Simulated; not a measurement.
```sh
dft run in.yaml --threads 2 --pin off --events-out ev --progress --plain --max-ram 4352MiB
```

```yaml
crystal:
  periodic: [false, false, false]
  atoms:
    - {symbol: C, position_ang: [-0.659433, 0.890755, -0.794081]}
    - {symbol: Si, position_ang: [0.569711, -0.245800, -0.460520]}
    - {symbol: Si, position_ang: [0.523547, -1.561083, 1.452167]}
    - {symbol: H, position_ang: [1.730873, -1.319727, 2.286367]}
    - {symbol: H, position_ang: [-1.498913, 1.032786, -0.122753]}
    - {symbol: H, position_ang: [-0.660037, 1.516046, -1.680127]}
    - {symbol: H, position_ang: [1.701405, -0.408067, -1.407010]}
    - {symbol: H, position_ang: [0.484873, -3.004945, 1.097846]}
    - {symbol: H, position_ang: [-0.694523, -1.205243, 2.224330]}
basis:
  gaussian: {orbitals: def2-TZVPP}
correlation: {method: ccsd_t}
```

Work out the structure from the coordinates.

Formula CH6Si2. This geometry has Cs symmetry. Coordination: 1 C trigonal planar; 1 Si trigonal planar; 1 Si tetrahedral.

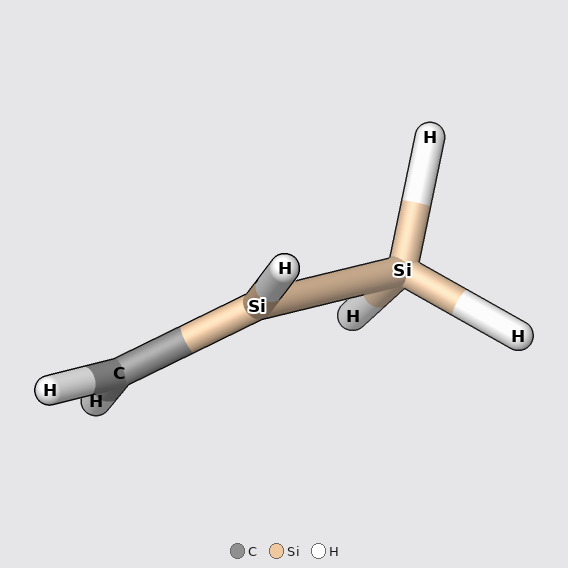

The CCSD(T)/def2-TZVPP run behind this (9 atoms in its input) needed 38 s on 2 threads of Arm Neoverse V1. The host was shared with other jobs. The program was a development build.
